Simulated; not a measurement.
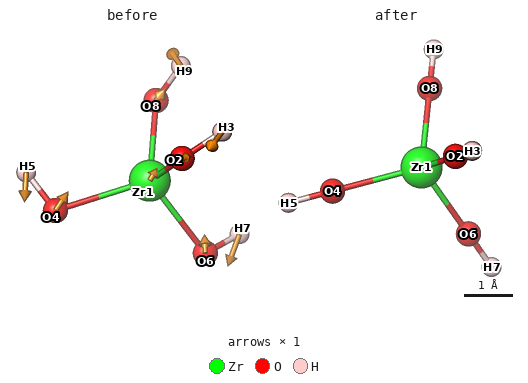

The structure of ZrH4O4 before (left) and after (right) a relaxation, at one scale. The orange arrows give the displacements, at their true length.

A ball-and-stick model, seen at a tilt.

The run prepares the start of a later molecular dynamics calculation, from a guessed geometry.

The calculation used an electronic-structure code, RKS PBE0/def2-SVP. Settings: no spin polarisation; force threshold 0.02 eV/Å; at most 40 steps.

> Summarise the run.

After 9 geometry steps the energy has fallen by 31.8 kcal/mol. Largest force component: 2.7 eV/Å at the start, 0.0045 eV/Å at the end. The forces were under the threshold at step 7 (counted from 0), but the run went on from there. H3 moves most after the best rigid fit: 0.93 Å. By element the largest moves are H 0.93 Å, O 0.49 Å, Zr 0.32 Å. Some distances before and after: Zr1–O2 2.070 → 1.927 Å, O2–H3 1.010 → 0.954 Å. Bond angles that change, for instance: Zr1–O4–H5 109.5° → 179.9°, Zr1–O2–H3 109.5° → 179.9°. Cost: 14 s on 4 threads of Arm Neoverse V2 (shared host), peak memory 0.24 GiB.
